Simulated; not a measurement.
# Which axis? Three views of SrLiH₃

SrLiH₃ in the tetragonal space group I4/mcm, a = 6.260 Å and c = 8.845 Å. Cell and atoms were relaxed with PBEsol.

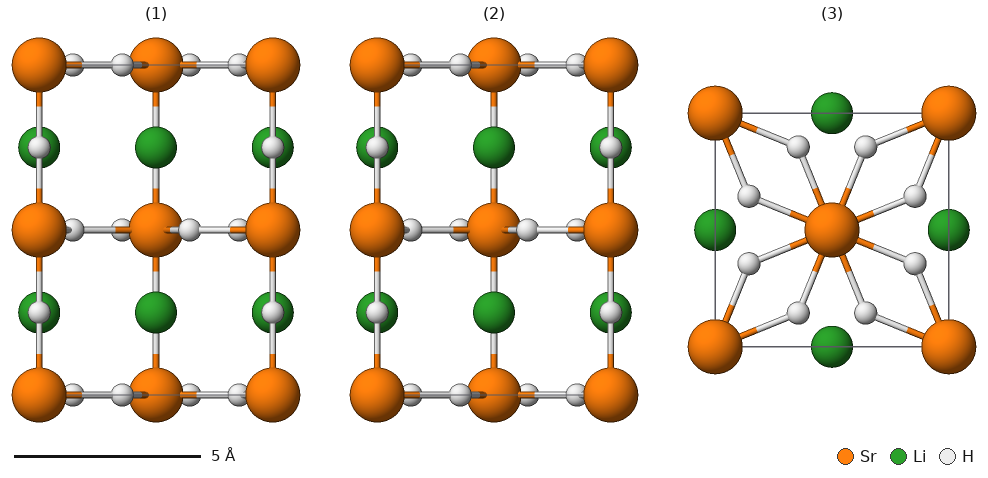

**Which panel looks down c?** Panel (3). Down c the outline of a tetragonal cell is a square, 6.26 Å on a side. The other two show rectangles of 6.26 by 8.84 Å.

Atoms that lie behind one another merge in such a view: the 45 balls drawn show at 27 places down a, 27 places down b and 17 places down c.

The structure was constructed for the calculation and doesn't come from an experiment.

Run time: 6 s on 8 threads of Arm Neoverse V2, shared host (cell relaxation, PBEsol, SrLiH3, 10 atoms, k-mesh 6×6×6, cutoff 420 eV).
